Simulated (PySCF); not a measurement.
## AlN3H6: geometry relaxation

The run: geometry relaxation of AlN3H6, SMILES [NH2][Al]([NH2])[NH2]. Method and program: PBE0-D3(BJ)/def2-SVPD geometry optimisation, gas phase (PySCF 2.14.0).

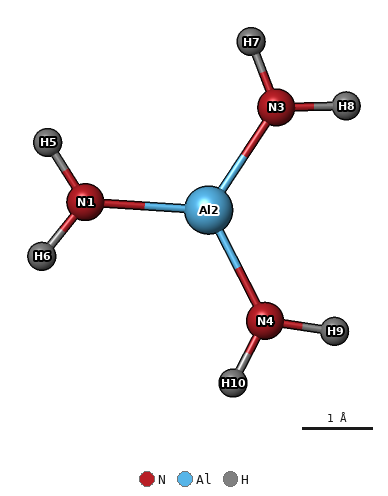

The starting structure (ball-and-stick view, seen on its broad side; atoms are numbered from 1 in the order of the input). Sticks mark near contacts. Bond lengths as drawn: Al–N 1.78 Å and H–N 1.01 Å.

### Input
```
{"job": {"xc": "PBE0", "basis": "def2-SVPD", "d3": "d3bj", "grid": 2, "kind": "geom"}, "charge": 0, "multiplicity": 1}
N      1.353581     1.159606     0.094333
Al     0.003512     0.003062     0.000370
N     -1.439769     0.225562     1.018414
N      0.089283    -1.382663    -1.113354
H      1.393714     1.963061     0.704670
H      2.200583     1.120001    -0.454255
H     -1.587050     0.976366     1.677213
H     -2.243194    -0.386242     1.031306
H     -0.639774    -2.068723    -1.245717
H      0.869113    -1.610031    -1.712981
```

The first line tells a small driver script what to run in PySCF; the rest is the geometry in Å.

Launched with:
```bash
OMP_NUM_THREADS=1 python <driver script> task.json out
```

### The program's output
```
step   0  E = -409.93077901  max force = 0.001451
step   1  E = -409.93084147  max force = 0.000297
step   2  E = -409.93084691  max force = 0.000166
optimisation converged
```

### Trajectory as extended XYZ (Å, eV, eV/Å), 3 frames, from step=0 to step=2
```
10
Properties=species:S:1:pos:R:3:forces:R:3 step=0 energy=-11154.78467
N     1.3536    1.1596    0.0943    0.0654   0.0549   0.0081
Al    0.0035    0.0031    0.0004    0.0019   0.0012  -0.0018
N    -1.4398    0.2256    1.0184   -0.0746   0.0091   0.0529
N     0.0893   -1.3827   -1.1134   -0.0002  -0.0696  -0.0550
H     1.3937    1.9631    0.7047   -0.0564   0.0216   0.0523
H     2.2006    1.1200   -0.4543    0.0086  -0.0606  -0.0523
H    -1.5871    0.9764    1.6772    0.0550   0.0651   0.0098
H    -2.2432   -0.3862    1.0313   -0.0034  -0.0634  -0.0434
H    -0.6398   -2.0687   -1.2457   -0.0655  -0.0052   0.0374
H     0.8691   -1.6100   -1.7130    0.0692   0.0469  -0.0080
10
Properties=species:S:1:pos:R:3:forces:R:3 step=1 energy=-11154.78637
N     1.3758    1.1096    0.1398   -0.0040  -0.0139  -0.0018
Al   -0.0071   -0.0062    0.0029   -0.0046  -0.0028   0.0021
N    -1.4670    0.2601    0.9895    0.0067   0.0116  -0.0153
N     0.0737   -1.3870   -1.1207    0.0057   0.0087   0.0070
H     1.4250    1.8994    0.7680    0.0000   0.0056  -0.0047
H     2.2344    1.0326   -0.3872    0.0032   0.0072   0.0001
H    -1.6031    1.0378    1.6200   -0.0039  -0.0084   0.0120
H    -2.2883   -0.3284    0.9829   -0.0015   0.0006   0.0035
H    -0.6592   -2.0683   -1.2607   -0.0004   0.0036  -0.0041
H     0.8631   -1.6011   -1.7141   -0.0013  -0.0121   0.0012
10
Properties=species:S:1:pos:R:3:forces:R:3 step=2 energy=-11154.78652
N     1.3768    1.1094    0.1388   -0.0007  -0.0084  -0.0004
Al   -0.0067   -0.0056    0.0026    0.0009   0.0020   0.0034
N    -1.4667    0.2617    0.9887   -0.0047   0.0085  -0.0085
N     0.0736   -1.3873   -1.1198    0.0033   0.0057   0.0054
H     1.4250    1.9009    0.7649   -0.0007   0.0044  -0.0038
H     2.2357    1.0328   -0.3881    0.0004   0.0043  -0.0002
H    -1.6042    1.0355    1.6239    0.0069  -0.0039   0.0062
H    -2.2876   -0.3274    0.9811   -0.0015  -0.0048  -0.0007
H    -0.6619   -2.0656   -1.2606   -0.0018  -0.0002  -0.0045
H     0.8633   -1.6058   -1.7111   -0.0023  -0.0076   0.0031
```

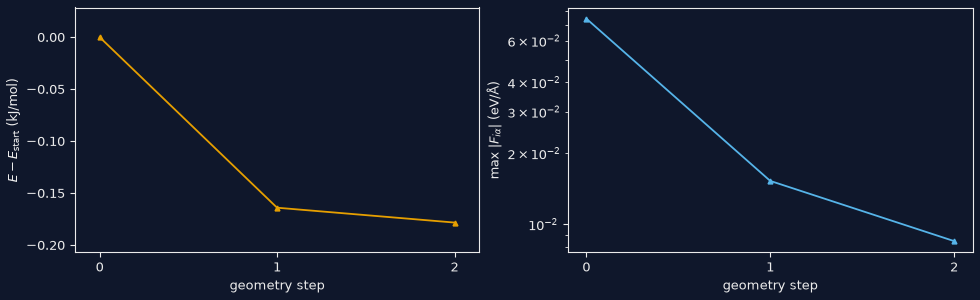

Progress of the relaxation, step by step (steps are counted from 0).

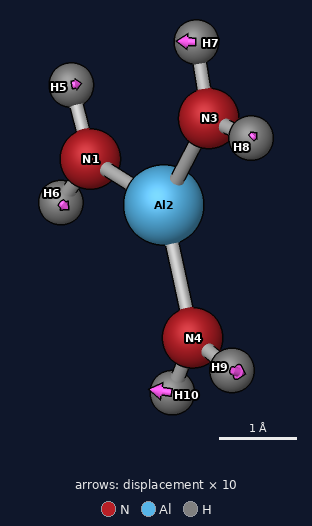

The starting structure with the displacements as pink arrows, magnified 10 times (ball-and-stick view, seen at a tilt). The two geometries are laid on each other by the best rigid fit. Over 2 geometry steps the energy falls by 0.18 kJ/mol. The largest force component goes from 0.075 to 0.0085 eV/Å. The atom that moves furthest after the best rigid fit is H10 (0.033 Å). Largest moves by element: H 0.033 Å, N 0.007 Å, Al 0.006 Å. (Atoms are counted from 1 in the order of the input.)

### Results in brief

```tsv
quantity	value
outcome	converged
total energy	−409.930847 hartree
dipole moment	0.01 D
hardware	1 CPU thread, shared host
wall time	14 s
peak memory	0.55 GiB
```

Hardware used: one thread of Arm Neoverse V2. The machine was shared with other jobs.
